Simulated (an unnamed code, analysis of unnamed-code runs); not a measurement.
## AlP (F-43m):V_Al (0), patterns of moments

Aim: which arrangement of moments on the neighbours of V_Al in AlP (F-43m) lies lowest at charge 0? Model: a cell of 64 host atoms with 1 Al taken out, one relaxed structure.

Calculated with the unnamed code; plane-wave PAW DFT, PBE; single point of a defect supercell from a chosen pattern of moments, total moment held.

## Step 1: The starting structure

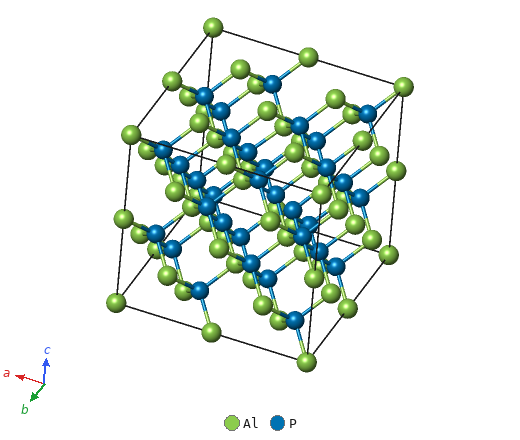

The starting structure, seen from a free direction (aluminium green, phosphorus blue). Bonds to atoms that aren't drawn are left out. Some periodic images of atoms are drawn too.

The cell holds 63 atoms: 31 Al and 32 P. Its edges and angles: a = 11.014 Å, b = 11.014 Å, c = 11.014 Å, α = 90.0°, β = 90.0°, γ = 90.0°. It derives from AlP (space group F-43m). Nearest the centre at fractional (0.500, 0.500, 0.500): P8 at 2.44 Å, P53 at 2.44 Å, P46 at 2.44 Å, P31 at 2.45 Å, Al34 at 3.88 Å, Al19 at 3.88 Å, Al12 at 3.88 Å, Al51 at 3.88 Å.

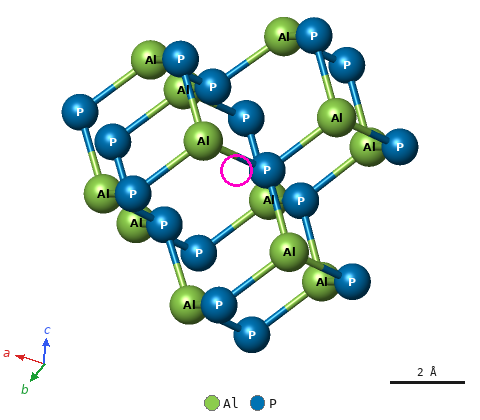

The atoms within 5 Å of the centre. A ring marks the centre wherever it is empty.

The cell's shortest repeat is 11.0 Å.

## Step 2: The first start

Dangling bonds can carry their moments parallel or opposed, and an SCF tends to stay where it starts, so several patterns are tried without symmetry.

Starting moments of +1, −1 or 0 μB sit on P8, P53, P46 and P31; their sum is held.

The input, signs.q0_M3.pbe.0/input.yaml:

```yaml
crystal:
  lattice:
    - [11.01445076, 0.0, 0.0]
    - [0.0, 0.0, -11.01445076]
    - [0.0, 11.01445076, 0.0]
  atoms:
    - { symbol: Al, position: [0.00016459098, 0.00025301966, 0.00053958604] }
    - { symbol: Al, position: [0.0002030431, 0.25030512106, 0.25059792077] }
    - { symbol: Al, position: [0.25021900958, 0.00029493807, 0.25059019921] }
    - { symbol: Al, position: [0.25022421649, 0.25030392904, 0.00057261367] }
    - { symbol: P, position: [0.12518956362, 0.12527423693, 0.37523981969] }
    - { symbol: P, position: [0.12519807791, 0.3749420921, 0.12556914965] }
    - { symbol: P, position: [0.37486653424, 0.12527243759, 0.12555827705] }
    - { symbol: P, position: [0.37214963881, 0.37223853348, 0.37252248114], spin: 1.0 }
    - { symbol: Al, position: [0.00016610498, 0.00025201771, 0.5005470378] }
    - { symbol: Al, position: [0.00012383349, 0.25030946487, 0.7504833298] }
    - { symbol: Al, position: [0.25022518141, 0.00022115638, 0.7504896363] }
    - { symbol: Al, position: [0.25090154764, 0.25098172296, 0.50131987092] }
    - { symbol: P, position: [0.12510697198, 0.12519932054, 0.87559359408] }
    - { symbol: P, position: [0.12488235718, 0.3750723299, 0.62571853175] }
    - { symbol: P, position: [0.37499344181, 0.1249659462, 0.62572009791] }
    - { symbol: P, position: [0.37499036603, 0.37507349435, 0.87582541007] }
    - { symbol: Al, position: [0.000168719, 0.50024462916, 0.00054416517] }
    - { symbol: Al, position: [0.0001262752, 0.75020044003, 0.25059120344] }
    - { symbol: Al, position: [0.25090007607, 0.50104323303, 0.25127004223] }
    - { symbol: Al, position: [0.2502193134, 0.75020194171, 0.00049801942] }
    - { symbol: P, position: [0.12487518063, 0.62543384595, 0.37535944379] }
    - { symbol: P, position: [0.1251098488, 0.87530977153, 0.12548192877] }
    - { symbol: P, position: [0.37498746473, 0.62543641795, 0.12524760745] }
    - { symbol: P, position: [0.37498596479, 0.87554523203, 0.37535684401] }
    - { symbol: Al, position: [0.00016600529, 0.50025025327, 0.50054135263] }
    - { symbol: Al, position: [0.00020239363, 0.7501959416, 0.75048831642] }
    - { symbol: Al, position: [0.25089932973, 0.49947336848, 0.74980906632] }
    - { symbol: Al, position: [0.25089580749, 0.74952571944, 0.49975199415] }
    - { symbol: P, position: [0.12518890887, 0.62555264731, 0.87551900819] }
    - { symbol: P, position: [0.12519356273, 0.87522859131, 0.62585221587] }
    - { symbol: P, position: [0.37214681578, 0.62827428212, 0.62855509518], spin: 0.0 }
    - { symbol: P, position: [0.37486751958, 0.87523256778, 0.87551823568] }
    - { symbol: Al, position: [0.50017533729, 0.0002495447, 0.00054259702] }
    - { symbol: Al, position: [0.50094300092, 0.2509824217, 0.2512703579] }
    - { symbol: Al, position: [0.75011692976, 0.00021893864, 0.25059710126] }
    - { symbol: Al, position: [0.75011094777, 0.25031157559, 0.00050004429] }
    - { symbol: P, position: [0.62534475382, 0.12496582905, 0.37536146552] }
    - { symbol: P, position: [0.62534603205, 0.37507543615, 0.12525645598] }
    - { symbol: P, position: [0.87522201194, 0.1252006988, 0.12548320741] }
    - { symbol: P, position: [0.87545260509, 0.37507647692, 0.37536008156] }
    - { symbol: Al, position: [0.50016873952, 0.00025099447, 0.50054056848] }
    - { symbol: Al, position: [0.49939752602, 0.25099608234, 0.74979769234] }
    - { symbol: Al, position: [0.75011010735, 0.00029620277, 0.75048193554] }
    - { symbol: Al, position: [0.74942177229, 0.2509992315, 0.49976337157] }
    - { symbol: P, position: [0.62547017236, 0.12528097231, 0.87551422263] }
    - { symbol: P, position: [0.62814811379, 0.37227388986, 0.62851972267], spin: 1.0 }
    - { symbol: P, position: [0.87513593636, 0.1252838185, 0.62583837464] }
    - { symbol: P, position: [0.87513980653, 0.37495289111, 0.87551277488] }
    - { symbol: Al, position: [0.50016833432, 0.50025026315, 0.00054072279] }
    - { symbol: Al, position: [0.4993837879, 0.74951840694, 0.25127535343] }
    - { symbol: Al, position: [0.74943172778, 0.49948247701, 0.25127560473] }
    - { symbol: Al, position: [0.75011570096, 0.75019574176, 0.00057366568] }
    - { symbol: P, position: [0.62816638296, 0.62825651966, 0.37253765654], spin: -1.0 }
    - { symbol: P, position: [0.62547937261, 0.8752231508, 0.12556981757] }
    - { symbol: P, position: [0.8751456684, 0.62555369106, 0.12556110885] }
    - { symbol: P, position: [0.8751457089, 0.87523003797, 0.37523906587] }
    - { symbol: Al, position: [0.50094640702, 0.74952115459, 0.74980914651] }
    - { symbol: Al, position: [0.74942443748, 0.50102473568, 0.74979646292] }
    - { symbol: Al, position: [0.74943388063, 0.74951547783, 0.5013129446] }
    - { symbol: P, position: [0.62534579917, 0.62542917206, 0.87582590687] }
    - { symbol: P, position: [0.62534795093, 0.87553630968, 0.62571734875] }
    - { symbol: P, position: [0.87545439403, 0.62543019485, 0.62571853595] }
    - { symbol: P, position: [0.87522007153, 0.87531103227, 0.87559176602] }
  host:
    repeats: [2, 2, 2]
    atoms:
      - { symbol: Al, position: [0.0, 0.0, 0.0] }
      - { symbol: Al, position: [0.0, 0.5, 0.5] }
      # ... 6 more atoms of the perfect host
  symmetry: { detect: false }
basis:
  ecutwfc: 420
  xc_grid: 2
hamiltonian:
  xc: pbe
kpoints:
  mp_grid: { grid: [1, 1, 1] }
magnetization:
  spin_polarized: true
  initial_magnetization: 1
  spin_locking: { lock_magnetization: hard }
scf:
  occupations: { method: fermi_dirac, width: 0.01 }
  max_iter: 100
  lower_state_search: "off"
output:
  forces: true
```

The run is started by

```bash
dft run input.yaml --threads 4 --pin off --max-ram 7536MiB --backend cpu --events-out ev --progress --plain --runs-dir out
```

Numbers of over 12 decimals in the logs are rounded to 6 here.

Log:

```text
[... repeated set-up lines and file paths are left out, and long positions are rounded to six places ...]
Engine: dft, aarch64-unknown-linux-gnu
Pseudopotentials: kind: paw
Pseudopotential: Al, paw, valence charge 3, recommended cutoff 420 eV (normal), Al.paw
Pseudopotential: P, paw, valence charge 5, recommended cutoff 420 eV (normal), P.paw
Functional definition: PBE
  parameter kappa = 0.804
  parameter beta = 0.066725
  exchange = pbe_x(kappa = kappa, mu = beta*pi^2/3)
  correlation = pbe_c(beta = beta)
Crystal: 63 atoms, lattice volume = 1336.253 Å³
Basis set: ecut = 420 eV, 26001 PW (Γ), exchange–correlation on 150×150×150 points (8 copies of the dense FFT grid, shifted against one another)
Bands: 190, of which v1, the nominal top of the filled ones, is band 127 counted from 1 (126 counted from 0)
Symmetry: 1 space group operations
k-points: 1
Non-local potential: Al, projectors of the file, l = 0: 2, l = 1: 2, l = 2: 1
Non-local potential: P, projectors of the file, l = 0: 2, l = 1: 2, l = 2: 2
PAW form: soft (Blöchl's): semilocal exchange-correlation on the pseudo side does not see the compensation charge
PAW one-centre angular grid: Al, 110 points (default); XC on 64 Gauss nodes
PAW one-centre angular grid: P, 110 points (default); XC on 64 Gauss nodes
Initial density: superposition of atomic densities (chi_scale 0.1, normalization cell)
Starting moments: Σ|m| = 3 μB on 3 of 63 sites
Initial wavefunctions: pseudopotential atomic-orbital guess
Functional: x = pbe(κ = 0.804, μ = 0.219515), c = pbe(β = 0.066725)
SCF iter   1: F=—  HF=-40887.381974 eV  |F-HF|=—  |Δ(HF+E_count)|=         —  Δρ=2.36e-2 (↑2.35e-2 ↓2.36e-2)  dr2=4.08e1  dr2_m=1.56e-1  M=1.000 μB ∫|m|=2.662 μB  β_m=0.30  ethr=3.10e-3  ⟨swp⟩=8.5  Hψ=2093  notcnv=0  defer=54
preconditioner: auto → Resta (q_TF=auto, 2.067 Å⁻¹)  ε∞=4.5  [insulator: Δε(μ)=0.266 eV  Ē_g=8.684 eV  σ=0.010 eV  W_gap=1.00  n_scr=202 (ndim 8)  ℏωp=16.2 eV  f_vac=0.000  D(μ)=0.00/eV (n_scr^D=0)  ε∞_Penn≈4.5]
spin=Collinear: Resta preconditioning applied to the charge; magnetization (m = ρ↑ − ρ↓) channel mixes plain (no charge-response kernel on spin).
SCF iter   2: F=—  HF=-40881.151661 eV  |F-HF|=—  |Δ(HF+E_count)|=    6.23e0  Δρ=1.68e-2 (↑1.67e-2 ↓1.68e-2)  dr2=1.90e1  dr2_m=9.25e-2  M=1.000 μB ∫|m|=2.569 μB  β_m=0.30  ethr=3.10e-3  ⟨swp⟩=2.0  Hψ=589  notcnv=0  defer=113
SCF iter   3: F=—  HF=-40876.691438 eV  |F-HF|=—  |Δ(HF+E_count)|=    4.46e0  Δρ=5.50e-3 (↑5.50e-3 ↓5.34e-3)  dr2=1.36e0  dr2_m=5.46e-2  M=1.000 μB ∫|m|=2.591 μB  β_m=0.30  ethr=3.10e-3  ⟨swp⟩=3.0  Hψ=539  notcnv=0  defer=113
SCF iter   4: F=—  HF=-40876.675075 eV  |F-HF|=—  |Δ(HF+E_count)|=   1.64e-2  Δρ=3.75e-3 (↑3.75e-3 ↓3.75e-3)  dr2=5.24e-1  dr2_m=3.51e-2  M=1.000 μB ∫|m|=2.609 μB  β_m=0.30  ethr=5.39e-4  ⟨swp⟩=3.0  Hψ=455  notcnv=0  defer=112
SCF iter   5: F=—  HF=-40876.744831 eV  |F-HF|=—  |Δ(HF+E_count)|=   6.98e-2  Δρ=1.62e-3 (↑1.42e-3 ↓1.62e-3)  dr2=6.70e-2  dr2_m=2.13e-2  M=1.000 μB ∫|m|=2.619 μB  β_m=0.30  ethr=2.07e-4  ⟨swp⟩=4.0  Hψ=538  notcnv=0  defer=112
SCF iter   6: F=—  HF=-40876.772183 eV  |F-HF|=—  |Δ(HF+E_count)|=   2.74e-2  Δρ=1.17e-3 (↑1.17e-3 ↓1.11e-3)  dr2=1.23e-2  dr2_m=1.30e-2  M=1.000 μB ∫|m|=2.669 μB  β_m=0.30  ethr=2.65e-5  ⟨swp⟩=3.0  Hψ=432  notcnv=0  defer=112
SCF iter   7: F=—  HF=-40876.795937 eV  |F-HF|=—  |Δ(HF+E_count)|=   2.38e-2  Δρ=8.67e-4 (↑8.67e-4 ↓8.52e-4)  dr2=3.22e-3  dr2_m=8.24e-3  M=1.000 μB ∫|m|=2.689 μB  β_m=0.30  ethr=4.86e-6  ⟨swp⟩=2.5  Hψ=501  notcnv=0  defer=112
Mixer restart at iter 7: flushing history
spin-set hold released at iteration 7 (site moments contracting): the magnetisation degrees of freedom join the quasi-Newton model from the next iteration; the mixer history was flushed
SCF iter   8: F=—  HF=-40876.804210 eV  |F-HF|=—  |Δ(HF+E_count)|=   8.27e-3  Δρ=6.99e-4 (↑6.93e-4 ↓6.99e-4)  dr2=2.21e-3  dr2_m=5.45e-3  M=1.000 μB ∫|m|=2.710 μB  β_m=0.61  ethr=1.27e-6  ⟨swp⟩=2.0  Hψ=490  notcnv=0  defer=112
SCF iter   9: F=—  HF=-40876.820897 eV  |F-HF|=—  |Δ(HF+E_count)|=   1.67e-2  Δρ=2.20e-4 (↑2.20e-4 ↓1.97e-4)  dr2=3.61e-4  dr2_m=4.88e-4  M=1.000 μB ∫|m|=2.776 μB  β_m=0.77  ethr=8.74e-7  ⟨swp⟩=3.5  Hψ=754  notcnv=0  defer=112
SCF iter  10: F=—  HF=-40876.822800 eV  |F-HF|=—  |Δ(HF+E_count)|=   1.90e-3  Δρ=1.63e-4 (↑7.85e-5 ↓1.63e-4)  dr2=8.08e-4  dr2_m=1.62e-4  M=1.000 μB ∫|m|=2.792 μB  β_m=0.88  ethr=1.43e-7  ⟨swp⟩=3.5  Hψ=727  notcnv=0  defer=112
SCF iter  11: F=—  HF=-40876.823273 eV  |F-HF|=—  |Δ(HF+E_count)|=   4.73e-4  Δρ=6.27e-5 (↑6.27e-5 ↓2.97e-5)  dr2=1.92e-4  dr2_m=1.59e-5  M=1.000 μB ∫|m|=2.794 μB  β_m=0.81  ethr=1.43e-7  ⟨swp⟩=3.5  Hψ=622  notcnv=0  defer=112
SCF iter  12: F=—  HF=-40876.823326 eV  |F-HF|=—  |Δ(HF+E_count)|=   5.31e-5  Δρ=2.91e-5 (↑1.91e-5 ↓2.91e-5)  dr2=3.10e-5  dr2_m=5.77e-6  M=1.000 μB ∫|m|=2.793 μB  β_m=0.89  ethr=7.60e-8  ⟨swp⟩=2.0  Hψ=499  notcnv=0  defer=112
SCF iter  13: F=—  HF=-40876.822726 eV  |F-HF|=—  |Δ(HF+E_count)|=   6.00e-4  Δρ=9.83e-6 (↑7.62e-6 ↓9.83e-6)  dr2=3.77e-6  dr2_m=6.78e-7  M=1.000 μB ∫|m|=2.792 μB  β_m=0.95  ethr=1.22e-8  ⟨swp⟩=3.0  Hψ=664  notcnv=0  defer=112
SCF iter  14: F=—  HF=-40876.822729 eV  |F-HF|=—  |Δ(HF+E_count)|=   2.93e-6  Δρ=2.73e-6 (↑1.28e-6 ↓2.73e-6)  dr2=7.75e-7  dr2_m=1.38e-8  M=1.000 μB ∫|m|=2.792 μB  β_m=0.91  ethr=1.49e-9  ⟨swp⟩=3.0  Hψ=585  notcnv=0  defer=112
iter 15 did not close the SCF: its close was put off for a magnetic moment that had not settled (scf_convergence_deferred on its scf_iter line)
SCF iter  15: F=-40876.822729 eV  HF=-40876.822729 eV  |F-HF|=3.24e-8  |Δ(HF+E_count)|=   2.63e-8  Δρ=6.48e-7 (↑6.48e-7 ↓5.09e-7)  dr2=6.02e-8  dr2_m=7.07e-10  M=1.000 μB ∫|m|=2.792 μB  β_m=0.88  ethr=3.95e-11  ⟨swp⟩=3.0  Hψ=1262  notcnv=0
SCF iter  16: F=-40876.822729 eV  HF=-40876.822729 eV  |F-HF|=1.59e-9  |Δ(HF+E_count)|=   4.26e-9  Δρ=2.34e-7 (↑2.34e-7 ↓2.23e-7)  dr2=2.63e-9  dr2_m=2.69e-10  M=1.000 μB ∫|m|=2.792 μB  ethr=2.38e-11  ⟨swp⟩=2.0  Hψ=1101  notcnv=0
SCF 1 converged in 16 iterations: F = -40876.822729 eV  dr2 = 2.63e-9
[...]
SCF converged after 16 iterations
Stability checked in part: among states of this total moment the steps that led to this state did not find it unstable. No probe was made; neither looks for a lower state of another moment (fixed_total_moment; see scf.lower_state_search)
Magnetization: 1.0000 μB (127.0000 up, 126.0000 down)
Absolute magnetization: 2.8008 μB (∫|ρ↑−ρ↓|, with the PAW one-centre terms)
Spin contamination: 1.0097 ħ² per cell (⟨S²⟩ above its minimum at these occupations)
Per-site moments (μB) at R_I (Å): [(6.0578153541897514e-5, 0.983244), (-0.000113032, 0.981810), (-0.000113474, 0.981808), [... 60 left out ...]
Free energy (F): -40876.822729 eV
Harris-Foulkes:  -40876.822729 eV  (|F-HF|=1.59e-9)
Internal energy: -40876.822729 eV  (E = F + TS)
E sigma→0 (E₀):  -40876.822729 eV
Fermi energy:    5.037227 (↑ 5.019056, ↓ 5.082092) eV
--- Per-component energies (eV) ---
  E_band       = 78.006796
  E_kinetic    = 2962.182902
  E_local      = -2785.895702  (includes V_loc(G=0)·N_el)
  E_nonlocal   = 1409.900058
  E_hartree    = 844.201068
  E_xc         = -3198.768375
  E_vxc        = -2838.795459  (∫ρ·V_xc dr)
  E_paw        = -32711.226770  (= ΣΔE_a)
  E_vpaw       = -357.786801  (= ΣTr[D̂ρ^β])
  E_aug_tail   = 0.000032  (compensation charges beyond the density's cutoff)
  E_ewald      = -7397.215942
  E_smearing   = -0.000000  (= −TS)
  E_closure    = 0.000000  (closes the sum)
  Σ components = -40876.822729   (vs F -40876.822729, Δ=0.00e0)
--- Forces (eV/Å), atoms counted from 1 ---
  atom   1  Al     0.00034954    -0.00052350    -0.00048437
  atom   2  Al     0.00704666     0.00323886     0.00110546
  [... 5 atoms left out ...]
  atom   8  P      0.01519568     0.03436550    -0.01523609
  [... 3 atoms left out ...]
  atom  12  Al     0.01371048    -0.04633607    -0.01382216
  [... 6 atoms left out ...]
  atom  19  Al     0.01440036     0.03015376     0.03061499
  [... 11 atoms left out ...]
  atom  31  P      0.01517054    -0.01522605     0.03446842
  [... 2 atoms left out ...]
  atom  34  Al    -0.02996197     0.03011088    -0.01450247
  [... 9 atoms left out ...]
  atom  44  Al    -0.03005284     0.03000802    -0.01436953
  [... 1 atom left out ...]
  atom  46  P     -0.03427343    -0.01491737    -0.01485259
  [... 3 atoms left out ...]
  atom  50  Al    -0.06079369    -0.01835241    -0.01834302
  atom  51  Al     0.01831495    -0.01831572     0.06151172
  [... 1 atom left out ...]
  atom  53  P      0.06710920    -0.06730807    -0.06729013
  [... 10 atoms left out ...]
  max |Σ_I F_I| component: 6.06e-6 eV/Å
```

It took 16 s on 4 threads of Arm Neoverse V2, shared host; peak memory 1.7 GiB; 63 s of CPU time.

The largest force, 0.12 eV/Å, shows that the atoms would still move at this level, mesh and basis.

## Step 3: All starts

The runs differ in the starting moments and the total held.

```
functional     start  total (μB)  E = F + TS over the lowest (eV)    P8    P53    P46    P31  ∫|m| (μB)
       PBE  1 -1 1 0           1                            0.110  0.22  -0.27   0.22   0.22       2.80
       PBE   0 1 1 1           3                            0.000  0.27   0.27   0.27   0.27       3.22
       PBE  1 1 0 -1           1                            0.109  0.22   0.22   0.22  -0.27       2.80
       PBE   1 1 0 1           3                            0.000  0.27   0.27   0.27   0.27       3.22
       PBE   0 1 0 0           1                            0.110  0.22   0.22  -0.27   0.22       2.80
       PBE   1 0 0 0           1                            0.110  0.22   0.22  -0.27   0.22       2.80
```

## Step 4: What came out

```json
{
 "lowest total moment (PBE)": "3 μB",
 "next total moment (PBE)": "1 μB, 0.109 eV higher"
}
```

In words: Under PBE the 6 starts end in 2 distinct energies; a total of 3 μB lies lowest, 0.109 eV under 1 μB. In the lowest state the spheres of these neighbours hold 1.08 of the 3 μB, so most of the spin lies outside them or farther off. All runs stand on the structure relaxed at a total moment of 3 μB, which favours that state; relaxing each could change the order of states within some tenths of an eV. Limits: sampling at the zone centre alone can move energies of charged and open-shell states by tenths of an eV or more in cells of this size; PBE makes the gap too small and tends to spread out bound carriers.

[Logs are printed without paths, hosts, clocks, repeated set-up lines and the standing remarks that a program may print on its own settings, such as how far it seeks lower states.]

[Hosts, paths, dates, database ids (printed as entryN), source tags and the programs' standing remarks are cut or masked in the printed files.]

[For some hosts the program warned that the k-mesh of the response run may be too coarse for force constants and the static dielectric constant; such warnings are not shown here.]
